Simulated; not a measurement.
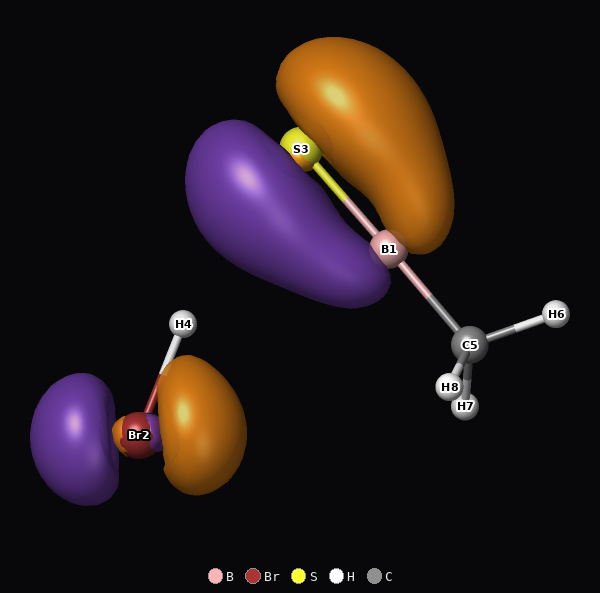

CH$_{3}$BS···HBr. The HOMO−1 at ±0.15 Å⁻³ᐟ² (orange and purple are the two phases), seen at a tilt.

The product side of a reaction path; geometry: PBE0-D4/def2-TZVP.

The calculation used RKS PBE0-D4/def2-TZVPP.

The calculation's input:

```
crystal:
  periodic: [false, false, false]
  atoms:
    - {symbol: B, position_ang: [-0.863393, 0.079909, 0.402350]}
    - {symbol: Br, position_ang: [0.758794, -1.163547, -2.708664]}
    - {symbol: S, position_ang: [-2.246201, -0.405060, -0.273739]}
    - {symbol: H, position_ang: [-0.451639, -0.967385, -1.963368]}
    - {symbol: C, position_ang: [0.449615, 0.529580, 1.020947]}
    - {symbol: H, position_ang: [0.286425, 0.970739, 2.007746]}
    - {symbol: H, position_ang: [0.935837, 1.274314, 0.385164]}
    - {symbol: H, position_ang: [1.130762, -0.318651, 1.129562]}
basis:
  gaussian: {orbitals: def2-TZVPP}
hamiltonian: {xc: pbe0, dispersion: d4}
output: {orbitals: {seedname: orbitals}}
```

Run with:

```sh
dft run in.yaml --threads 4 --pin off --events-out ev --progress --plain --max-ram 9574MiB
```

**What is the character of this orbital?**

It lies mainly on S3 (about 55 %), Br2 (about 25 %) and B1 (about 15 %). Its energy is −8.34 eV.

The PBE0-D4/def2-TZVPP run behind this (8 atoms in its input) took 5.5 s (wall time) on 4 threads of Intel Xeon at 2.5 GHz. The host was shared with other jobs. The program was a development build.
